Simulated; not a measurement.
Single-point calculation of ThSeO

ThSeO (P4/nmm, 6 atoms in the cell), computed with DFT PBE, scalar-relativistic, plane waves, PAW, no spin polarisation.

Figures and captions count atoms from 1; the log counts them from 0 in places.

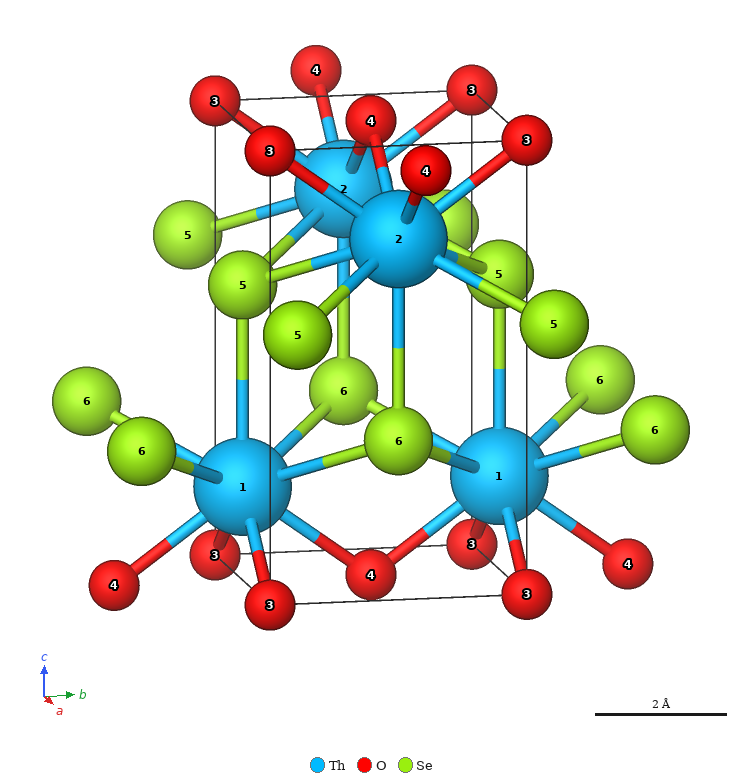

Figure 1. The input geometry (ball-and-stick view of the cell of the calculation, seen slightly off an axis; bonded neighbours outside the cell are drawn too; atoms are numbered from 1 in the order of the input).

The input
```yaml
crystal:
  lattice:
    - [4.02108703, 0.0, 0.0]
    - [0.0, 4.02108703, 0.0]
    - [0.0, 0.0, 7.0892449195]
  atoms:
    - { symbol: Th, position: [0.5, 0.0, 0.2058] }
    - { symbol: Th, position: [0.0, 0.5, 0.7942] }
    - { symbol: O, position: [0.0, 0.0, 0.0] }
    - { symbol: O, position: [0.5, 0.5, 0.0] }
    - { symbol: Se, position: [0.5, 0.0, 0.6497] }
    - { symbol: Se, position: [0.0, 0.5, 0.3503] }
basis:
  ecutwfc: 420
  ecutrho_ratio: 4
kpoints:
  mp_grid: { grid: [6, 6, 4] }
hamiltonian:
  xc: pbe
scf:
  occupations: { method: gaussian, width: 0.05 }
output:
  forces: true
  stress: true
  eigenvalues: true
```

Machine: 8 threads of Arm Neoverse V1, 24 GiB of memory available, shared host.

Launch command:
```bash
dft run input.yaml --threads 8 --pin off --max-ram 12288MiB --backend cpu --events-out ev --progress --plain --runs-dir out
```

What the program printed
```
Engine: dft, aarch64-unknown-linux-gnu
Pseudopotentials: kind: paw
Pseudopotential: Th, paw, valence charge 12, recommended cutoff 420 eV (normal), Th.paw
Pseudopotential: O, paw, valence charge 6, recommended cutoff 420 eV (normal), O.paw
Pseudopotential: Se, paw, valence charge 16, recommended cutoff 420 eV (normal), Se.paw
Functional definition: PBE
  parameter kappa = 0.804
  parameter beta = 0.06672455060314922
  exchange = pbe_x(kappa = kappa, mu = beta*pi^2/3)
  correlation = pbe_c(beta = beta)
Crystal: 6 atoms, lattice volume = 114.627 Å³
Basis set: ecut = 420 eV, 2239 PW (Γ), exchange–correlation on 54×54×96 points (8 copies of the dense FFT grid, shifted against one another)
Bands: 41, of which v1, the nominal top of the filled ones, is band 34 counted from 1 (33 counted from 0)
Symmetry: 16 space group operations
Space group: P4/nmm (ITA 129), of the structure as read, at distance tolerance 4.9e-5 Å
k-points: 30 of 144
Non-local potential: Th, projectors of the file, l = 0: 3, l = 1: 2, l = 2: 2, l = 3: 3
Non-local potential: O, projectors of the file, l = 0: 2, l = 1: 2, l = 2: 1
Non-local potential: Se, projectors of the file, l = 0: 2, l = 1: 2, l = 2: 3, l = 3: 1
PAW form: soft (Blöchl's): semilocal exchange-correlation on the pseudo side does not see the compensation charge
PAW one-centre angular grid: Th, 590 points (default); XC on 64 Gauss nodes
PAW one-centre angular grid: O, 110 points (default); XC on 64 Gauss nodes
PAW one-centre angular grid: Se, 590 points (default); XC on 64 Gauss nodes
Initial density: superposition of atomic densities (neutral atoms: chi_scale 0, normalization atom), corrected by the library's trained network
Initial wavefunctions: pseudopotential atomic-orbital guess
Functional: x = pbe(κ = 0.804, μ = 0.2195149727645171), c = pbe(β = 0.06672455060314922)
SCF iter   1: F=—  HF=-38552.396085 eV  |F-HF|=—  |Δ(HF+E_count)|=         —  Δρ=4.84e-3  dr2=6.61e-3  ethr=1.77e-3  ⟨swp⟩=5.3  Hψ=4760  notcnv=0  defer=1
preconditioner: auto → Resta (q_TF=auto, 2.501 Å⁻¹)  ε∞=4.9  [insulator: Δε(μ)=0.355 eV  Ē_g=11.589 eV  σ=0.050 eV  W_gap=1.00  n_scr=36 (ndim 8)  ℏωp=23.0 eV  f_vac=0.000  D(μ)=0.00/eV (n_scr^D=0)  ε∞_Penn≈4.9]
SCF iter   2: F=—  HF=-38552.406407 eV  |F-HF|=—  |Δ(HF+E_count)|=   1.03e-2  Δρ=2.76e-3  dr2=2.12e-3  ethr=9.72e-6  ⟨swp⟩=2.4  Hψ=2359  notcnv=0  defer=5
SCF iter   3: F=—  HF=-38552.411864 eV  |F-HF|=—  |Δ(HF+E_count)|=   5.46e-3  Δρ=6.61e-4  dr2=4.35e-4  ethr=3.12e-6  ⟨swp⟩=2.0  Hψ=2181  notcnv=0  defer=2
automatic band count: iteration 3 solves 40 bands in place of 41: the levels show a gap, and the empty bands left out lie too high to hold charge; the band table lists the bands solved (type scf.n_extra_bands for more)
SCF iter   4: F=—  HF=-38552.411709 eV  |F-HF|=—  |Δ(HF+E_count)|=   1.54e-4  Δρ=1.40e-4  dr2=1.28e-5  ethr=6.40e-7  ⟨swp⟩=2.0  Hψ=2181  notcnv=0  defer=2
SCF iter   5: F=—  HF=-38552.411684 eV  |F-HF|=—  |Δ(HF+E_count)|=   2.54e-5  Δρ=9.84e-5  dr2=8.97e-6  ethr=1.88e-8  ⟨swp⟩=2.0  Hψ=2181  notcnv=0  defer=2
SCF iter   6: F=—  HF=-38552.411686 eV  |F-HF|=—  |Δ(HF+E_count)|=   1.97e-6  Δρ=2.13e-5  dr2=5.05e-7  ethr=1.32e-8  ⟨swp⟩=2.0  Hψ=1815  notcnv=0  defer=2
SCF iter   7: F=-38552.411686 eV  HF=-38552.411686 eV  |F-HF|=4.32e-9  |Δ(HF+E_count)|=   3.35e-7  Δρ=5.86e-6  dr2=3.24e-8  ethr=1.47e-10  ⟨swp⟩=9.9  Hψ=5386  notcnv=0
SCF 1 converged in 7 iterations: F = -38552.411686 eV  dr2 = 3.24e-8
  greatest PAW one-centre occupation: 1.000 electrons in one spin orbital (limit 2), on the Se atom at site 5 (counted from 0), in its partial waves of l = 2
```

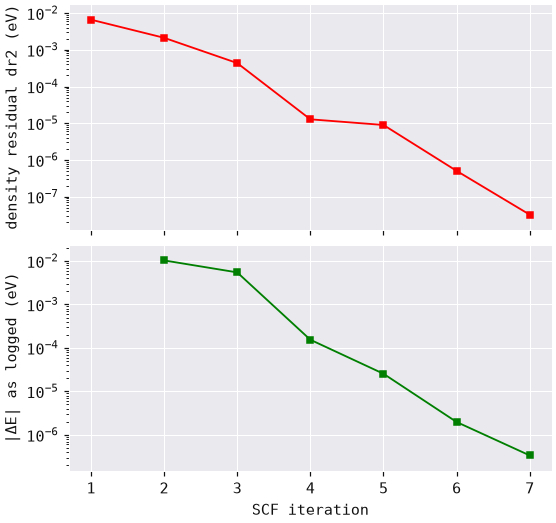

Figure 2. Convergence of the self-consistent field: density residual dr2 and size of the energy change against the SCF iteration. The residual falls at every step.

```
SCF converged after 7 iterations
Free energy (F): -38552.411686 eV
Harris-Foulkes:  -38552.411686 eV  (|F-HF|=4.32e-9)
Internal energy: -38552.411686 eV  (E = F + TS)
E sigma→0 (E₀):  -38552.411686 eV
Fermi energy:    13.410636 eV
--- Per-component energies (eV) ---
  E_band       = -582.064051
  E_kinetic    = 1043.982757
  E_local      = -5711.073338  (includes V_loc(G=0)·N_el)
  E_nonlocal   = -781.624232
  E_hartree    = 2667.692537
  E_xc         = -1138.639863
  E_vxc        = -746.024278  (∫ρ·V_xc dr)
  E_paw        = -28233.514479  (= ΣΔE_a)
  E_vpaw       = 277.279681  (= ΣTr[D̂ρ^β])
  E_aug_tail   = 0.003628  (compensation charges beyond the density's cutoff)
  E_ewald      = -6399.238695
  E_smearing   = -0.000000  (= −TS)
  E_closure    = -0.000000  (closes the sum)
  Σ components = -38552.411686   (vs F -38552.411686, Δ=0.00e0)
--- Forces (eV/Å), atoms counted from 1 ---
  atom   1  Th     0.00000000     0.00000000    -2.69662169
  atom   2  Th     0.00000000     0.00000000     2.69662169
  atom   3  O      0.00000000     0.00000000     0.00000000
  atom   4  O      0.00000000     0.00000000    -0.00000000
  atom   5  Se     0.00000000     0.00000000    -0.95609962
  atom   6  Se     0.00000000     0.00000000     0.95609962
  max |Σ_I F_I| component: 0.00e0 eV/Å
--- Stress (GPa, compression-positive) ---
        1.130832       0.000000       0.000000
        0.000000       1.130832       0.000000
        0.000000       0.000000      -3.507665
  P = ⅓ Tr σ = -0.4153 GPa (-4.153 kbar)
--- Band table (eV; the first three rows and the last of 30) ---
  k-point 0: bands = ["-33.4740", "-33.4732", "-33.4673", "-33.4669", "-33.4448", "-33.4448", "-33.4438", "-33.4438", "-33.4384", "-33.4378", "-25.7332", "-25.6876", "-6.2474", "-4.1714", "-3.6988", "-3.6988", "-3.5183", "-3.4576", "-3.4576", "-2.3368", "1.0223", "1.1150", "8.6504", "8.7767", "8.8323", "8.8323", "9.7830", "10.3610", "10.3610", "11.0803", "11.0803", "12.9311", "12.9311", "13.2370", "13.5843", "14.9228", "15.8247", "15.8762", "15.8762", "16.0860"]
  k-point 1: bands = ["-33.4740", "-33.4732", "-33.4673", "-33.4669", "-33.4448", "-33.4448", "-33.4438", "-33.4438", "-33.4384", "-33.4378", "-25.7321", "-25.6887", "-6.2318", "-4.1714", "-3.6902", "-3.6902", "-3.6783", "-3.4669", "-3.4669", "-2.1078", "0.8117", "1.2454", "8.3171", "8.7663", "8.8743", "8.8743", "10.1460", "10.1460", "10.3283", "11.4306", "11.4306", "12.6451", "12.6966", "12.6966", "13.7765", "14.7259", "15.8459", "15.9321", "15.9321", "16.0277"]
  k-point 2: bands = ["-33.4740", "-33.4732", "-33.4673", "-33.4669", "-33.4448", "-33.4448", "-33.4438", "-33.4438", "-33.4384", "-33.4378", "-25.7309", "-25.6899", "-6.2157", "-4.1713", "-3.8064", "-3.6808", "-3.6808", "-3.4770", "-3.4770", "-1.9016", "0.6615", "1.3066", "8.0833", "8.7560", "8.9225", "8.9225", "9.9866", "9.9866", "11.0543", "11.8344", "11.9042", "11.9042", "12.2782", "12.2782", "14.2216", "14.2744", "15.8862", "15.9570", "15.9949", "15.9949"]
  k-point 29: bands = ["-33.4740", "-33.4740", "-33.4667", "-33.4667", "-33.4449", "-33.4449", "-33.4438", "-33.4438", "-33.4379", "-33.4379", "-25.6644", "-25.6644", "-6.1379", "-6.1379", "-3.9977", "-3.9977", "-3.7277", "-3.7277", "-1.8813", "-1.8813", "1.0297", "1.0297", "8.1484", "8.1484", "9.3250", "9.3250", "10.4077", "10.4077", "10.8217", "10.8217", "11.6873", "11.6873", "11.9838", "11.9838", "15.8408", "15.8408", "15.8761", "15.8761", "16.0674", "16.0674"]
```

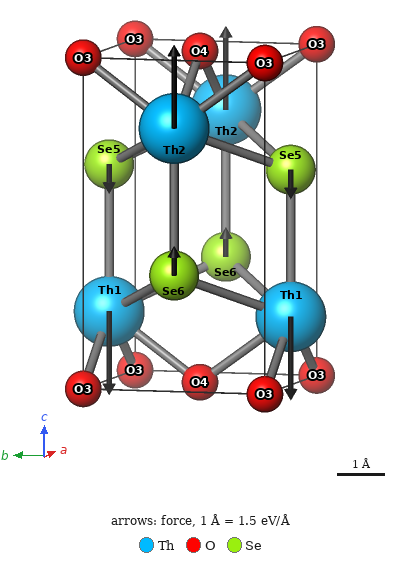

Figure 3. Forces on the atoms as black arrows (ball-and-stick view of the cell of the calculation, seen at an oblique angle; atoms are numbered from 1 in the order of the input). The largest act on Th1, Th2 (2.70 eV/Å); Se5, Se6 (0.96 eV/Å). The geometry is not a stationary point of this energy.

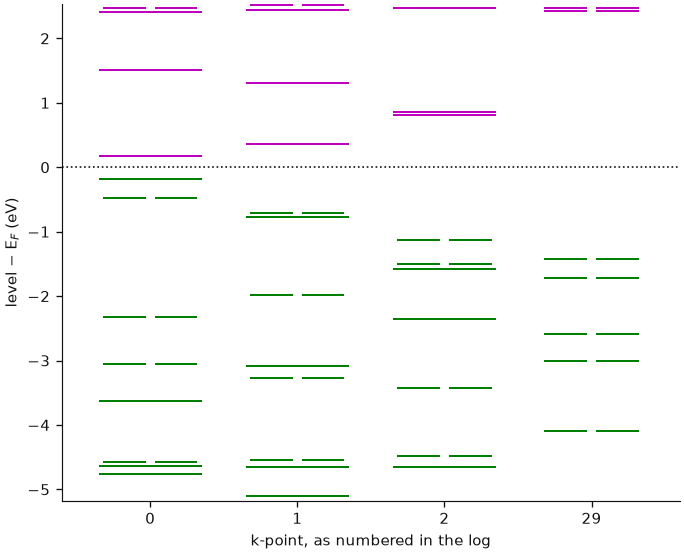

Figure 4. Kohn–Sham levels near the Fermi level (dotted) at the few k-points that the log prints; levels within 0.02 eV of each other stand side by side. Among these points the highest filled and lowest empty levels are 0.35 eV apart, which is the gap on the mesh.

Key numbers

| quantity | value |
| --- | --- |
| outcome | converged |
| space group (tolerance 0.01 Å) | P4/nmm (129) |
| electrons treated | 68 |
| free energy | −38552.4117 eV |
| Fermi energy | 13.411 eV |
| gap on the k-point mesh | 0.35 eV |
| pressure | −0.42 GPa |
| largest force (length of the vector) | 2.697 eV/Å |
| wall time | 1.4 s (CPU time 9.8 s) |
| peak memory | 0.62 GiB |

Remarks

Spin–orbit coupling is left out, which matters for Th.
